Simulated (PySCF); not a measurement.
# Run report: H2, single-point calculation

- system: H2
- method: RKS PBE0-D4/def2-TZVPP, density fitting (PySCF 2.14.0)

The geometry comes from this level: PBE0-D4/def2-TZVP.

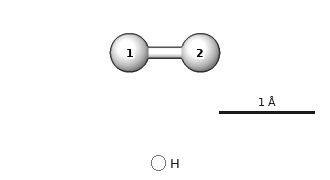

The structure (ball-and-stick view, seen on its broad side; atoms are numbered from 1 in the order of the input). Bond lengths as drawn: H–H 0.75 Å.

Key numbers:

- outcome: converged
- total energy: −31.7982 eV
- dispersion energy: −0.0016 eV
- hardware: 4 threads of Intel Xeon, 31 GiB of memory available, shared host
- wall time: 0.6 s (CPU time 0.85 s)
- peak memory: 0.15 GiB

Input:
```python
import json, numpy as np
from pyscf import gto, scf, dft, mp, cc
EV, BOHR = 27.211386245988, 0.529177210903
mol = gto.M(atom="""
H 0.433610 1.573714 -1.787646
H -0.019545 1.705284 -2.365234
""", basis="def2-tzvpp", charge=0, spin=0, max_memory=7225, verbose=0)
def mean_field(mol, dm=None):
    mf = dft.RKS(mol, xc="pbe0").density_fit()
    mf.conv_tol = 1e-9; mf.grids.level = 4
    mf.kernel(dm0=dm)
    if not mf.converged: mf = mf.newton().run(mf.mo_coeff, mf.mo_occ)
    assert mf.converged
    return mf
def d4(mol):
    from pyscf.dispersion.dftd4 import DFTD4Dispersion
    real = gto.M(atom=[(mol.atom_pure_symbol(i), mol.atom_coord(i)) for i in range(2)], unit='B', charge=mol.charge, spin=None, basis='def2-svp', verbose=0)
    r = DFTD4Dispersion(real, xc="pbe0", atm=True).get_dispersion(grad=True); return r["energy"], r["gradient"]
def energy_and_gradient(mol, dm=None):
    mf = mean_field(mol, dm); e, g = d4(mol)
    return mf, (mf.e_tot + e) * EV, (mf.nuc_grad_method().kernel()[:2] + g) * EV / BOHR
out = {}
mf = mean_field(mol); e = d4(mol)[0]
out.update(energy=(mf.e_tot + e) * EV, converged=True, dispersion=e * EV)
out['s2'] = mf.spin_square()[0]; out['nelec'] = mol.nelec
print(f"Total energy {out['energy']:.6f} eV, <S^2> {out['s2']:.4f}")
json.dump(out, open("out.json", "w"), default=float)
```

Launch command:
```bash
OMP_NUM_THREADS=4 python run.py
```

The program's output:
```
Total energy -31.798209 eV, <S^2> 0.0000
```
